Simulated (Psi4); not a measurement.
## Single-point calculation, with input and output: Si₂NH₅F

- system: Si₂NH₅F, multiplicity 2
- method: BP86/def2-TZVP, UKS (Psi4 1.11)

The geometry comes from this level: PBE0-D4/def2-TZVP.

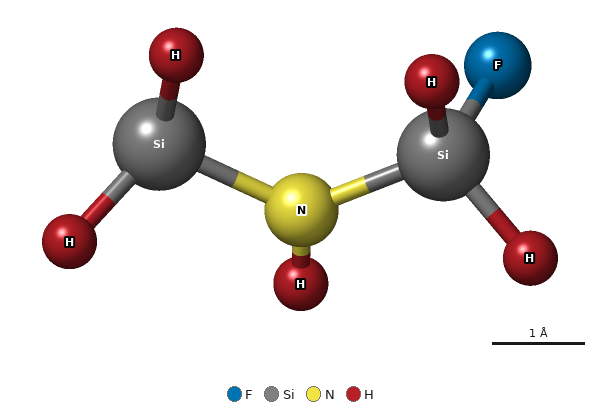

Figure 1. The input geometry (ball-and-stick view, seen at a tilt). Bond lengths as drawn: F–Si 1.60 Å, H–N 1.01 Å, H–Si 1.48 to 1.49 Å and N–Si 1.71 to 1.74 Å.

Input file (calc.inp)
```
memory 1.6 GB

molecule {
  0 2
  F     -3.36031099     2.28448991    -2.23327833
  Si    -0.54424112     2.12329627    -1.14309533
  N      0.45636886    -0.92861142    -0.76155963
  Si     0.04459754    -2.89808398     1.82906592
  H      1.08904917     3.39980627    -3.02129413
  H     -0.57220907     3.36333456     1.35833514
  H      1.13459157    -1.78049995    -2.33286690
  H     -0.46543954    -1.22832198     4.03683295
  H      2.38445642    -4.42328194     2.23497909
  units au
  symmetry c1
}

set {
  basis                def2-TZVP
  reference            uks
  puream               true
  scf_type             df
  dft_radial_points    99
  dft_spherical_points 590
  maxiter              100
}

energy("bp86")
print_variables()
```

Run on 1 thread of Intel Xeon (Granite Rapids), 16 GiB of memory available, shared host.

Launched with:
```bash
psi4 -n 1 calc.inp calc.out
```

Output
```
Psi4 1.11 release

   => Loading Basis Set <=

    Name: DEF2-TZVP
    Role: ORBITAL
    Keyword: BASIS

         ---------------------------------------------------------
                                   SCF
                              UKS Reference
                        1 Threads,   1525 MiB Core
         ---------------------------------------------------------

  ==> Geometry <==

    Molecular point group: c1
    Full point group: C1

    Geometry (in Bohr), charge = 0, multiplicity = 2:

       Center              X                  Y                   Z               Mass
    ------------   -----------------  -----------------  -----------------  -----------------
         F           -2.638671824801     2.198869228208    -1.897005799928    18.998403162730
         SI           0.177398045199     2.037675588208    -0.806822799928    27.976926534650
         N            1.178008025199    -1.014232101792    -0.425287099928    14.003074004430
         SI           0.766236705199    -2.983704661792     2.165338450072    27.976926534650
         H            1.810688335199     3.314185588208    -2.685021599928     1.007825032230
         H            0.149430095199     3.277713878208     1.694607670072     1.007825032230
         H            1.856230735199    -1.866120631792    -1.996594369928     1.007825032230
         H            0.256199625199    -1.313942661792     4.373105480072     1.007825032230
         H            3.106095585199    -4.508902621792     2.571251620072     1.007825032230

  Running in c1 symmetry.

  Rotational constants: A =      0.40881  B =      0.06958  C =      0.06559 [cm^-1]
  Rotational constants: A =  12255.80938  B =   2085.99774  C =   1966.28617 [MHz]
  Nuclear repulsion =  217.045251755645751

  Charge       = 0
  Multiplicity = 2
  Electrons    = 49
  Nalpha       = 25
  Nbeta        = 24

  ==> Algorithm <==

  SCF Algorithm Type is DF.
  DIIS enabled.
  MOM disabled.
  Fractional occupation disabled.
  Guess Type is SAD.
  Energy threshold   = 1.00e-06
  Density threshold  = 1.00e-06
  Integral threshold = 1.00e-12

  ==> Primary Basis <==

  Basis Set: DEF2-TZVP
    Blend: DEF2-TZVP
    Number of shells: 68
    Number of basis functions: 166
    Number of Cartesian functions: 186
    Spherical Harmonics?: true
    Max angular momentum: 3

  ==> DFT Potential <==

   => LibXC <=

    Version 7.1.2

   => Composite Functional: BP86 <=

    BP86 GGA Exchange-Correlation Functional

    Deriv               =              1
    GGA                 =           TRUE
    Meta                =          FALSE

    Exchange Hybrid     =          FALSE
    MP2 Hybrid          =          FALSE

   => Exchange Functionals <=

    1.0000     XC_GGA_X_B88

   => Correlation Functionals <=

    1.0000     XC_GGA_C_P86

   => LibXC Density Thresholds  <==

    XC_GGA_C_P86:  1.00E-15
    XC_GGA_X_B88:  1.00E-15

   => Molecular Quadrature <=

    Radial Scheme          =       TREUTLER
    Pruning Scheme         =           NONE
    Nuclear Scheme         =       TREUTLER

    Blocking Scheme        =         OCTREE
    BS radius alpha        =              1
    Pruning alpha          =              1
    Radial Points          =             99
    Spherical Points       =            590
    Total Points           =         499203
    Total Blocks           =           3564
    Max Points             =            256
    Max Functions          =            156
    Weights Tolerance      =       1.00E-15

   => Loading Basis Set <=

    Name: (DEF2-TZVP AUX)
    Role: JKFIT
    Keyword: DF_BASIS_SCF

  ==> Integral Setup <==

  DFHelper Memory: AOs need 0.105 GiB; user supplied 0.105 GiB.
  SCF_SUBTYPE=INCORE selected. In-core MEM_DF algorithm will be used.
  Using in-core AOs.

  ==> MemDFJK: Density-Fitted J/K Matrices <==

    J tasked:                   Yes
    K tasked:                    No
    wK tasked:                   No
    Memory [MiB]:               108
    Algorithm:                 Core
    Schwarz Cutoff:           1E-12
    Mask sparsity (%):       4.6523
    Fitting Condition:        1E-10

   => Auxiliary Basis Set <=

  Basis Set: (DEF2-TZVP AUX)
    Blend: DEF2-UNIVERSAL-JKFIT
    Number of shells: 156
    Number of basis functions: 500
    Number of Cartesian functions: 596
    Spherical Harmonics?: true
    Max angular momentum: 4

  Cached 50.0% of DFT collocation blocks in 0.862 [GiB].

  Minimum eigenvalue in the overlap matrix is 1.7294567126E-03.
  Reciprocal condition number of the overlap matrix is 2.6615791081E-04.
    Using symmetric orthogonalization.

  ==> Pre-Iterations <==

  SCF Guess: Superposition of Atomic Densities via on-the-fly atomic UHF (no occupation information).

   -------------------------
    Irrep   Nso     Nmo
   -------------------------
     A        166     166
   -------------------------
    Total     166     166
   -------------------------

  ==> Iterations <==

                           Total Energy        Delta E     RMS |[F,P]|

   @DF-UKS iter SAD:  -736.30670747869556   -7.36307e+02   0.00000e+00
   @DF-UKS iter   1:  -736.31329819196617   -6.59071e-03   6.67290e-03 DIIS/ADIIS
   @DF-UKS iter   2:  -734.33345580465232    1.97984e+00   1.17679e-02 DIIS/ADIIS
   @DF-UKS iter   3:  -736.71900711360968   -2.38555e+00   2.11663e-03 DIIS/ADIIS
   @DF-UKS iter   4:  -736.77714504241055   -5.81379e-02   1.17763e-03 DIIS/ADIIS
   @DF-UKS iter   5:  -736.78586319913109   -8.71816e-03   7.04599e-04 DIIS/ADIIS
   @DF-UKS iter   6:  -736.78999247778779   -4.12928e-03   8.39153e-05 DIIS
   @DF-UKS iter   7:  -736.79008106134006   -8.85836e-05   2.29065e-05 DIIS
   @DF-UKS iter   8:  -736.79008966443644   -8.60310e-06   4.85105e-06 DIIS
   @DF-UKS iter   9:  -736.79009009705464   -4.32618e-07   1.70974e-06 DIIS
   @DF-UKS iter  10:  -736.79009015220174   -5.51471e-08   5.73776e-07 DIIS
  Energy and wave function converged.

  ==> Post-Iterations <==

   Electrons on quadrature grid:
      Nalpha   =   25.0000005686 ; deviation = 5.686e-07
      Nbeta    =   24.0000005541 ; deviation = 5.541e-07
      Ntotal   =   49.0000011226 ; deviation = 1.123e-06

   @Spin Contamination Metric:   1.868660451E-03
   @S^2 Expected:                7.500000000E-01
   @S^2 Observed:                7.518686605E-01
   @S   Expected:                5.000000000E-01
   @S   Observed:                5.000000000E-01

    Orbital Energies [Eh]
    ---------------------

    Alpha Occupied:

       1A    -65.486250     2A    -65.465305     3A    -24.268835
       4A    -14.007857     5A     -5.090177     6A     -5.071732
       7A     -3.501831     8A     -3.499960     9A     -3.498768
      10A     -3.484205    11A     -3.481528    12A     -3.480113
      13A     -1.086426    14A     -0.796402    15A     -0.515573
      16A     -0.498975    17A     -0.434777    18A     -0.402357
      19A     -0.393069    20A     -0.377010    21A     -0.338707
      22A     -0.320473    23A     -0.302898    24A     -0.289599
      25A     -0.175410

    Alpha Virtual:

      26A     -0.032994    27A     -0.007223    28A      0.016181
      29A      0.023096    30A      0.028586    31A      0.047794
      32A      0.058243    33A      0.081779    34A      0.116789
      35A      0.134215    36A      0.152518    37A      0.155030
      38A      0.163625    39A      0.177901    40A      0.181225
      41A      0.193226    42A      0.209830    43A      0.250027
      44A      0.272478    45A      0.284373    46A      0.294013
      47A      0.301770    48A      0.339597    49A      0.362058
      50A      0.388320    51A      0.395617    52A      0.425923
      53A      0.453149    54A      0.466019    55A      0.500246
      56A      0.523107    57A      0.533159    58A      0.547658
      59A      0.564674    60A      0.612101    61A      0.623475
      62A      0.647992    63A      0.686211    64A      0.810086
      65A      0.840737    66A      0.842725    67A      0.860865
      68A      0.873837    69A      0.881105    70A      0.899251
      71A      0.909800    72A      0.920150    73A      0.935981
      74A      0.944342    75A      0.966940    76A      0.972424
      77A      0.985053    78A      0.996925    79A      1.032318
      80A      1.072331    81A      1.082092    82A      1.111905
      83A      1.137309    84A      1.148378    85A      1.153489
      86A      1.197516    87A      1.245233    88A      1.278339
      89A      1.301806    90A      1.353072    91A      1.386149
      92A      1.403830    93A      1.443648    94A      1.464542
      95A      1.543419    96A      1.574103    97A      1.625251
      98A      1.662019    99A      1.676742   100A      1.744005
     101A      1.760798   102A      1.778495   103A      1.851500
     104A      1.882326   105A      1.903617   106A      1.921826
     107A      1.976036   108A      2.022205   109A      2.050579
     110A      2.069607   111A      2.127089   112A      2.171694
     113A      2.208344   114A      2.230864   115A      2.266468
     116A      2.299342   117A      2.322849   118A      2.387203
     119A      2.453333   120A      2.463627   121A      2.520717
     122A      2.566710   123A      2.608876   124A      2.653113
     125A      2.739875   126A      2.770555   127A      2.872707
     128A      3.145368   129A      3.216384   130A      3.241174
     131A      3.572551   132A      3.890867   133A      3.941122
     134A      4.060825   135A      4.088030   136A      4.106299
     137A      4.162915   138A      4.277929   139A      4.622872
     140A      4.730174   141A      4.783473   142A      4.982167
     143A      5.034570   144A      5.360407   145A      5.919391
     146A      6.031919   147A      6.075765   148A      6.096179
     149A      6.367433   150A      6.427742   151A      6.731417
     152A      6.734351   153A      6.748072   154A      6.756604
     155A      6.784024   156A      6.806720   157A      7.053695
     158A      8.157744   159A      8.166241   160A      8.407324
     161A      8.432206   162A      8.602105   163A     10.656258
     164A     11.256892   165A     31.504767   166A     56.409295

    Beta Occupied:

       1A    -65.486221     2A    -65.462772     3A    -24.268802
       4A    -14.005727     5A     -5.090127     6A     -5.068790
       7A     -3.501677     8A     -3.499952     9A     -3.498747
      10A     -3.479451    11A     -3.478046    12A     -3.477184
      13A     -1.086354    14A     -0.792067    15A     -0.513390
      16A     -0.491315    17A     -0.431912    18A     -0.400885
      19A     -0.392313    20A     -0.373286    21A     -0.336399
      22A     -0.314124    23A     -0.301286    24A     -0.277908

    Beta Virtual:

      25A     -0.117724    26A     -0.025617    27A     -0.002980
      28A      0.025580    29A      0.032769    30A      0.041158
      31A      0.050611    32A      0.060194    33A      0.087207
      34A      0.129190    35A      0.141616    36A      0.157959
      37A      0.167221    38A      0.175239    39A      0.186208
      40A      0.191700    41A      0.201957    42A      0.215737
      43A      0.257784    44A      0.283291    45A      0.293504
      46A      0.307371    47A      0.310705    48A      0.344832
      49A      0.373441    50A      0.396314    51A      0.404822
      52A      0.427214    53A      0.458591    54A      0.471818
      55A      0.504173    56A      0.529531    57A      0.539440
      58A      0.555426    59A      0.573997    60A      0.614505
      61A      0.624420    62A      0.648650    63A      0.687509
      64A      0.819274    65A      0.849555    66A      0.859688
      67A      0.868592    68A      0.886578    69A      0.892033
      70A      0.908903    71A      0.924259    72A      0.935492
      73A      0.941375    74A      0.951398    75A      0.973463
      76A      0.984600    77A      0.998415    78A      1.013393
      79A      1.043498    80A      1.084426    81A      1.107219
      82A      1.123455    83A      1.150664    84A      1.152384
      85A      1.171603    86A      1.208175    87A      1.263107
      88A      1.289374    89A      1.312171    90A      1.361025
      91A      1.391076    92A      1.417062    93A      1.449935
      94A      1.471786    95A      1.549132    96A      1.579849
      97A      1.628584    98A      1.668816    99A      1.686115
     100A      1.753156   101A      1.767362   102A      1.780211
     103A      1.855037   104A      1.893745   105A      1.909613
     106A      1.932770   107A      1.981648   108A      2.026135
     109A      2.053521   110A      2.070579   111A      2.132064
     112A      2.175860   113A      2.210568   114A      2.238639
     115A      2.271921   116A      2.305418   117A      2.327930
     118A      2.389536   119A      2.454011   120A      2.465809
     121A      2.521148   122A      2.573784   123A      2.609725
     124A      2.655512   125A      2.746537   126A      2.773427
     127A      2.876532   128A      3.148421   129A      3.216905
     130A      3.241331   131A      3.572890   132A      3.892907
     133A      3.946468   134A      4.066907   135A      4.094162
     136A      4.111192   137A      4.168850   138A      4.279323
     139A      4.631643   140A      4.739232   141A      4.792186
     142A      4.984721   143A      5.038196   144A      5.362572
     145A      5.940666   146A      6.033601   147A      6.079744
     148A      6.097206   149A      6.369177   150A      6.434766
     151A      6.731422   152A      6.734358   153A      6.748123
     154A      6.756670   155A      6.784123   156A      6.806835
     157A      7.054095   158A      8.157770   159A      8.166274
     160A      8.407476   161A      8.432320   162A      8.602265
     163A     10.664132   164A     11.257215   165A     31.507658
     166A     56.409338

    Final Occupation by Irrep:
              A
    DOCC [    24 ]
    SOCC [     1 ]
    NA   [    25 ]
    NB   [    24 ]

  @DF-UKS Final Energy:  -736.79009015220174

   => Energetics <=

    Nuclear Repulsion Energy =            217.0452517556457508
    One-Electron Energy =               -1451.7700888286271947
    Two-Electron Energy =                 559.1627887892188937
    DFT Exchange-Correlation Energy =     -61.2280418684391918
    Empirical Dispersion Energy =           0.0000000000000000
    VV10 Nonlocal Energy =                  0.0000000000000000
    Total Energy =                       -736.7900901522017421

  UHF NO Occupations:
  HONO-2 :   23  A 1.9998428
  HONO-1 :   24  A 1.9993620
  HONO-0 :   25  A 1.0000000
  LUNO+0 :   26  A 0.0006380
  LUNO+1 :   27  A 0.0001572
  LUNO+2 :   28  A 0.0000954
  LUNO+3 :   29  A 0.0000281

Computation Completed

Properties will be evaluated at   0.000000,   0.000000,   0.000000 [a0]

Properties computed using the SCF density matrix

 Multipole Moments:

 ------------------------------------------------------------------------------------
     Multipole            Electronic (a.u.)      Nuclear  (a.u.)        Total (a.u.)
 ------------------------------------------------------------------------------------

 L = 1.  Multiply by 2.5417464519 to convert [e a0] to [Debye]
 Dipole X            :         -4.3298414            4.8875406            0.5576992
 Dipole Y            :          1.4552587           -1.6512751           -0.1960164
 Dipole Z            :         -3.1071675            2.9265060           -0.1806615
 Magnitude           :                                                    0.6181339

 ------------------------------------------------------------------------------------

	total time  =         27 seconds =       0.45 minutes

  Variable Map:
  ----------------------------------------------------------------------------
  "CURRENT ENERGY"              =>    -736.790090152202
  "CURRENT REFERENCE ENERGY"    =>    -736.790090152202
  "DD SOLVATION ENERGY"         =>       0.000000000000
  "DFT FUNCTIONAL TOTAL ENERGY" =>    -736.790090152202
  "DFT TOTAL ENERGY"            =>    -736.790090152202
  "DFT VV10 ENERGY"             =>       0.000000000000
  "DFT XC ENERGY"               =>     -61.228041868439
  "GRID ELECTRONS ALPHA"        =>      25.000000568562
  "GRID ELECTRONS BETA"         =>      24.000000554071
  "GRID ELECTRONS TOTAL"        =>      49.000001122634
  "NUCLEAR REPULSION ENERGY"    =>     217.045251755646
  "ONE-ELECTRON ENERGY"         =>   -1451.770088828627
  "PCM POLARIZATION ENERGY"     =>       0.000000000000
  "PE ENERGY"                   =>       0.000000000000
  "SCF ITERATION ENERGY"        =>    -736.790090152202
  "SCF ITERATIONS"              =>      10.000000000000
  "SCF TOTAL ENERGY"            =>    -736.790090152202
  "TWO-ELECTRON ENERGY"         =>     559.162788789219
  "XC GRID RADIAL POINTS"       =>      99.000000000000
  "XC GRID SPHERICAL POINTS"    =>     590.000000000000
  "XC GRID TOTAL POINTS"        =>  499203.000000000000

  Array Variable Map:
  ----------------------------------------------------------------------------
  "CURRENT DIPOLE"              =>       0.557699244790 ... -0.180661546227 1 by 3
  "SCF DIPOLE"                  =>       0.557699244790 ... -0.180661546227 1 by 3
  "SCF TOTAL ENERGIES"          =>    -736.306707478696 ... -736.790090152202 1 by 11

    Psi4 run time: 0:00:27.14
```

Key numbers

- outcome: converged
- total energy: −736.790090 hartree
- basis functions: 166
- ⟨S²⟩: 0.752
- dipole moment: 1.57 D
- wall time: 28 s
- peak memory: 1.2 GiB
